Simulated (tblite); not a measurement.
# GFN2-xTB run of SiPNH4O (SMILES O[SiH]1NP1)

Aim: a geometry optimisation of SiPNH4O. The job is set up through a Python script.

Program for the calculation: tblite 0.8.0.

32 further runs of the same task are left out: 32 set aside as unsound or not needed.

**1. The structure to begin with**

SiPNH4O: 8 atoms, total charge 0, spin state singlet. As SMILES, `O[SiH]1NP1`. Geometry: relaxed at GFN2-xTB. This is one conformer, not always the lowest. The run starts from this shape.

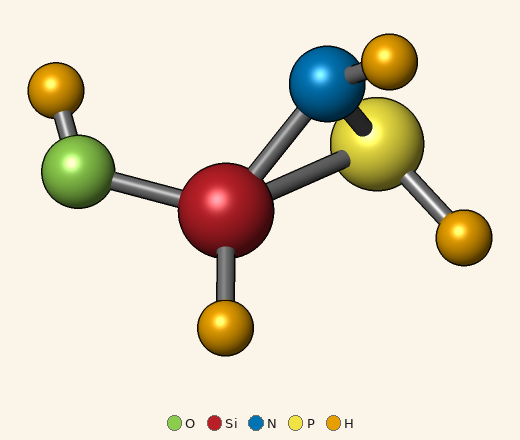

The structure, seen from a chosen angle (oxygen green, silicon red, nitrogen blue, phosphorus yellow, hydrogen amber).

**2. A geometry optimisation at GFN2-xTB**

File start.xyz:

```xyz
8
start geometry
O     -0.421840     1.802720    -0.750530
Si     0.105550     0.615940     0.212720
N      0.354570    -0.886790    -0.590780
P     -0.998660    -1.285600     0.513990
H     -0.926640     1.594780    -1.533220
H      0.992550     1.253510     1.154830
H      1.163770    -1.477060    -0.682170
H     -0.269310    -1.617500     1.675140
```

File run.py:

```python
import json
import numpy as np
from tblite.interface import Calculator
from tblite.interface import symbols_to_numbers
from scipy.optimize import minimize

symbols = list(map(str, np.loadtxt("start.xyz", skiprows=2, usecols=0, dtype=str, ndmin=1)))
numbers = np.array(symbols_to_numbers(symbols))
positions = np.loadtxt("start.xyz", skiprows=2, usecols=(1, 2, 3), ndmin=2) / 0.52917721

calculator = Calculator("GFN2-xTB", numbers, positions, charge=0, uhf=0)
calculator.set("verbosity", 0)
calculator.set("accuracy", 0.01)
last, frames, energies, grads = [None], [], [], []

def fun(x):
    calculator.update(x.reshape(-1, 3))
    last[0] = calculator.singlepoint(last[0])
    return float(last[0].get('energy')), last[0].get('gradient').ravel()

def show(x):
    e, g = fun(x)
    frames.append(x.reshape(-1, 3).tolist())
    energies.append(e)
    grads.append(g.reshape(-1, 3).tolist())
    print(f"{len(energies) - 1:4d} {e:16.9f} {np.abs(g).max():12.3e} {np.linalg.norm(g):12.3e}")

print("step      energy/Eh       max grad     grad norm")
show(positions.ravel())
opt = minimize(fun, positions.ravel(), jac=True, method="BFGS", callback=show, options={"gtol": 3e-05, "maxiter": 500})
print("converged:", opt.success, "-", opt.message)
fun(opt.x)
res = last[0]
final = opt.x.reshape(-1, 3)
print("final geometry (angstrom)")
for s, p in zip(symbols, final * 0.529177210903):
    print(f"{s:<2} {p[0]:12.6f} {p[1]:12.6f} {p[2]:12.6f}")
print(f"Energy: {res.get('energy') * 627.5095:.8f} kcal/mol")
eps = np.atleast_2d(res.get("orbital-energies")) * 27.211386
occ = np.atleast_2d(res.get("orbital-occupations"))
filled = occ.sum(axis=0) if eps.shape[0] == 1 else occ[0]
homo = np.nonzero(filled > 0.5)[0].max()
print("  MO   occupation   energy/eV")
for i in range(max(0, homo - 4), min(eps.shape[1], homo + 5)):
    print(f"{i + 1:4d} {filled[i]:10.4f} {eps[0, i]:12.4f}")
mu = res.get("dipole") * 2.541746
print(f"dipole: {np.linalg.norm(mu):.4f} D, components " + " ".join(f"{c:.4f}" for c in mu))
q = res.get("charges")
print("Charges:", " ".join(f"{s}{i + 1}={c:+.4f}" for i, (s, c) in enumerate(zip(symbols, q))))
out = {k: np.asarray(res.get(k)).tolist() for k in ("energy", "gradient", "charges", "dipole", "orbital-energies", "orbital-occupations")}
out.update(symbols=symbols, positions=(positions * 0.529177210903).tolist(), final=final.tolist(), frames=frames, step_energies=energies, grads=grads, success=bool(opt.success))
json.dump(out, open("results.json", "w"))
```

Run with:

```console
$ python run.py
```

Standard output:

```text
step      energy/Eh       max grad     grad norm
   0    -13.302731165    1.711e-04    4.426e-04
   1    -13.302731331    1.559e-04    3.536e-04
   2    -13.302731608    1.254e-04    3.234e-04
   3    -13.302731965    1.648e-04    3.529e-04
   4    -13.302732092    1.620e-04    2.910e-04
   5    -13.302732203    8.871e-05    1.764e-04
   6    -13.302732248    4.840e-05    1.257e-04
   7    -13.302732271    4.324e-05    1.106e-04
   8    -13.302732291    5.909e-05    1.107e-04
   9    -13.302732319    6.753e-05    1.210e-04
  10    -13.302732346    4.947e-05    1.179e-04
  11    -13.302732366    4.209e-05    9.625e-05
  12    -13.302732380    4.096e-05    8.269e-05
  13    -13.302732392    4.473e-05    8.151e-05
  14    -13.302732404    3.329e-05    7.372e-05
  15    -13.302732411    2.174e-05    5.233e-05
converged: True - Optimization terminated successfully.
final geometry (angstrom)
O     -0.421477     1.801863    -0.751317
Si     0.104188     0.616098     0.214040
N      0.355240    -0.886435    -0.589201
P     -0.998303    -1.286643     0.513925
H     -0.927274     1.596594    -1.534172
H      0.993748     1.253549     1.154082
H      1.163888    -1.476920    -0.682881
H     -0.270021    -1.618106     1.675505
Energy: -8347.59096387 kcal/mol
  MO   occupation   energy/eV
   8     2.0000     -13.3169
   9     2.0000     -12.0087
  10     2.0000     -11.4859
  11     2.0000     -10.6390
  12     2.0000      -9.4953
  13     0.0000      -6.0857
  14     0.0000      -5.1438
  15     0.0000      -4.2030
  16     0.0000      -3.8129
dipole: 1.7180 D, components 1.3199 1.0331 0.3767
Charges: O1=-0.4684 Si2=+0.5363 N3=-0.3939 P4=-0.1138 H5=+0.3175 H6=-0.0306 H7=+0.1437 H8=+0.0092
```

Run time: 0.95 s. Hardware: 1 thread of Intel Xeon at 2.70GHz, shared host.

Steps, from the record of the run:

```tsv
step	energy from the first frame kept (eV)	largest force (eV/Å)
0	0.0000	0.0111
1	0.0000	0.0094
2	0.0000	0.0082
3	0.0000	0.0105
4	0.0000	0.0087
5	0.0000	0.0051
6	0.0000	0.0034
7	0.0000	0.0029
8	0.0000	0.0038
9	0.0000	0.0040
10	0.0000	0.0030
11	0.0000	0.0024
12	0.0000	0.0022
13	0.0000	0.0024
14	0.0000	0.0018
15	0.0000	0.0012
```

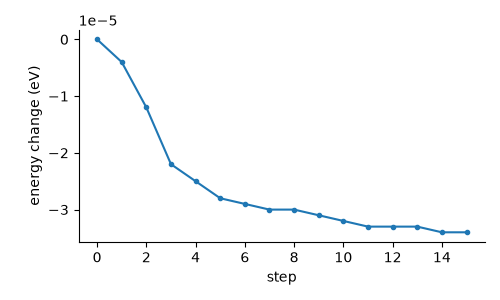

Energy along the run.

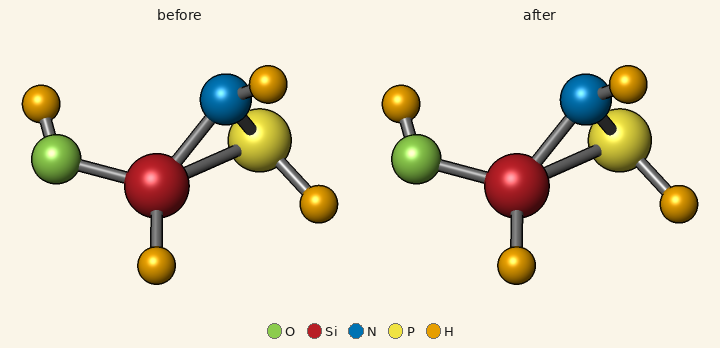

Before and after, at one scale.

After the run. Bond lengths: O1–Si2 1.617 Å, Si2–N3 1.722 Å, Si2–P4 2.219 Å, N3–P4 1.791 Å, O1–H5 0.954 Å, Si2–H6 1.443 Å, N3–H7 1.006 Å, P4–H8 1.411 Å. Some angles: O1–Si2–N3 114.1°, O1–Si2–P4 123.2°, N3–Si2–P4 52.2°, Si2–N3–P4 78.3°, Si2–P4–N3 49.5°, O1–Si2–H6 105.4°, N3–Si2–H6 126.8°, P4–Si2–H6 126.7°, Si2–O1–H5 120.3°, Si2–N3–H7 132.3°.

**3. What came out**

Level: GFN2-xTB.

| quantity | value |
| --- | --- |
| total energy at the end | -13.30273 Eh |
| dipole moment | 1.72 D |
| HOMO energy | -9.50 eV |
| LUMO energy | -6.09 eV |
| HOMO–LUMO gap | 3.41 eV |

In words: At the final geometry: Bond lengths: O1–Si2 1.617 Å, Si2–N3 1.722 Å, Si2–P4 2.219 Å, N3–P4 1.791 Å, O1–H5 0.954 Å, Si2–H6 1.443 Å, N3–H7 1.006 Å, P4–H8 1.411 Å. Some angles: O1–Si2–N3 114.1°, O1–Si2–P4 123.2°, N3–Si2–P4 52.2°, Si2–N3–P4 78.3°, Si2–P4–N3 49.5°, O1–Si2–H6 105.4°, N3–Si2–H6 126.8°, P4–Si2–H6 126.7°, Si2–O1–H5 120.3°, Si2–N3–H7 132.3°. The optimisation took 15 steps and changed the energy by -0.000 eV.
